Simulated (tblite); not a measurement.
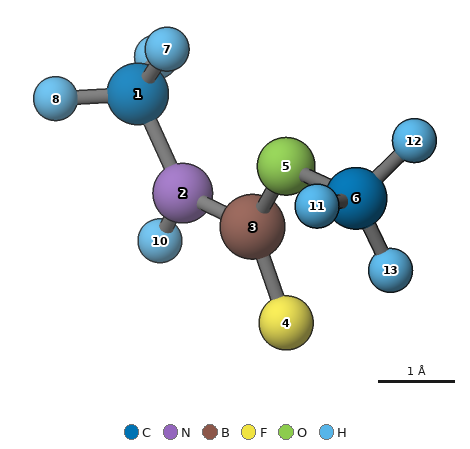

The structure (ball-and-stick view, seen at a tilt; atoms are numbered from 1 in the order of the input).

Nudged elastic band of C2H7BFNO

The run: nudged elastic band of C2H7BFNO. Method and program: GFN2-xTB climbing-image nudged elastic band, gas phase (tblite 0.8.0).

### The input
```
{"job": {"xc": "GFN2-xTB", "basis": "xTB", "kind": "neb"}, "charge": 0, "multiplicity": 1}
C      2.024110     0.114303     0.576209
N      1.214472    -0.748791    -0.253650
B     -0.137193    -0.584213    -0.552973
F     -0.717838    -1.513287    -1.349757
O     -0.850952     0.452221    -0.067998
C     -2.215952     0.650804    -0.362206
H      1.399021     0.929899     0.929095
H      2.862460     0.525708     0.008021
H      2.418674    -0.432034     1.436969
H      1.708057    -1.540161    -0.633995
H     -2.313666     1.509950    -1.030936
H     -2.736497     0.862124     0.574009
H     -2.659085    -0.226038    -0.837289
```

The first line tells a small driver script what to run in tblite; the rest is the geometry in Å.

Machine: 1 CPU thread, shared host.

Command:
```bash
OMP_NUM_THREADS=1 python <driver script> task.json out
```

### Output
```
image   E - E0 / eV
  0       0.0000
  1       0.0589
  2       0.3990
  3       0.6755
  4       0.2691
  5       0.0316
  6       0.0174
```

### Summary

- outcome: converged
- forward barrier: 0.675 eV
- wall time: 2.1 s
- peak memory: 0.19 GiB

Hardware used: one thread of Intel Xeon Platinum 8488C. The machine was shared with other jobs.
